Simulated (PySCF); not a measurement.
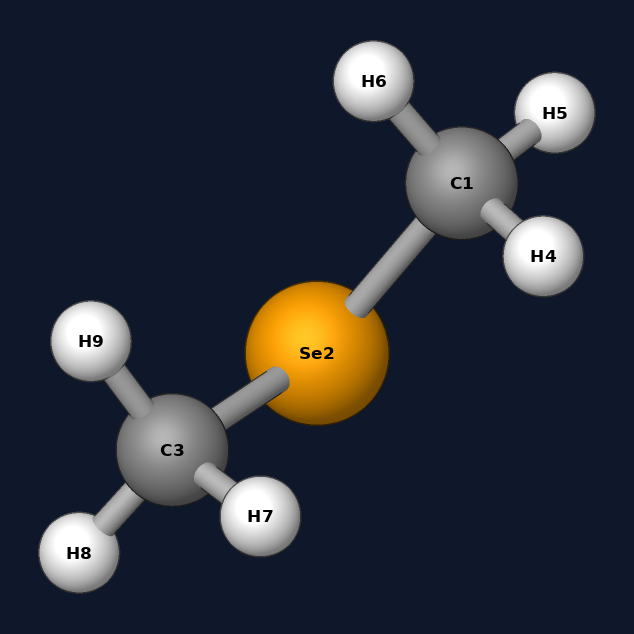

The computed structure is the end point of a PBE0-D3(BJ)/def2-SVP optimisation. No frequency run is at hand to confirm it as a minimum. Level of theory: GIAO PBE0/pcSseg-1 NMR shielding, non-relativistic, IEF-PCM benzene (PySCF 2.14.0). Principal shieldings σ11 ≤ σ22 ≤ σ33, span Ω = σ33 − σ11, skew κ = 3(σiso − σ22)/Ω.

Give the shielding tensors of the C atoms.

| atom | σ11 | σ22 | σ33 | σiso | Ω | κ |
| --- | --- | --- | --- | --- | --- | --- |
| C1, C3 | 152.3 | 167.1 | 187.2 | 168.9 | 34.9 | 0.15 |

Shieldings and span in ppm.

The PBE0/pcSseg-1 NMR shielding run behind this (9 atoms in its input) needed 10 s of wall time on one thread of Arm Neoverse N1, with a peak memory of 0.53 GiB. The host was shared, so the time is rough.
